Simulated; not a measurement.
# Relaxation around Sn on the Si site in SiC

Sn on the Si site in SiC, a crystal with space group F4̄3m: charge state +1, in a supercell of 54 atoms whose total spin moment was set to 1 μB. The atoms were relaxed with PBE.

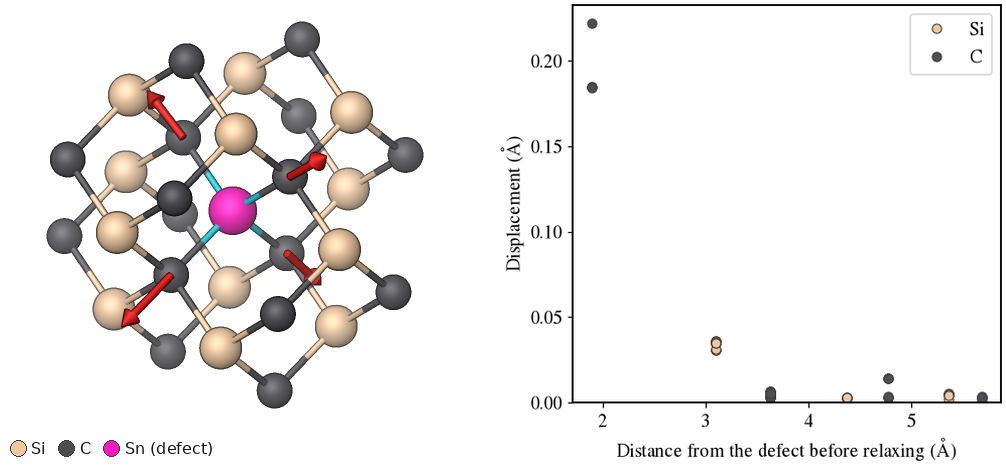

Left: the surroundings of the defect before relaxing, with arrows 7 times as long as the displacements. Right: how far each other atom moves.

The nearest neighbours of the Sn atom are four C. Their distance from it grows from 1.90 to 2.09 Å on average. The largest displacement of another atom is 0.22 Å; beyond 4.6 Å, half the shortest distance between a defect and its periodic image, no atom moves by more than 0.02 Å.

The run (relaxation of atoms, PBE, spin-polarised, Si26SnC27, 54 atoms, charge +1, k-mesh 1×1×1, cutoff 420 eV) took 84 s on 4 threads of Arm Neoverse N1, shared host.
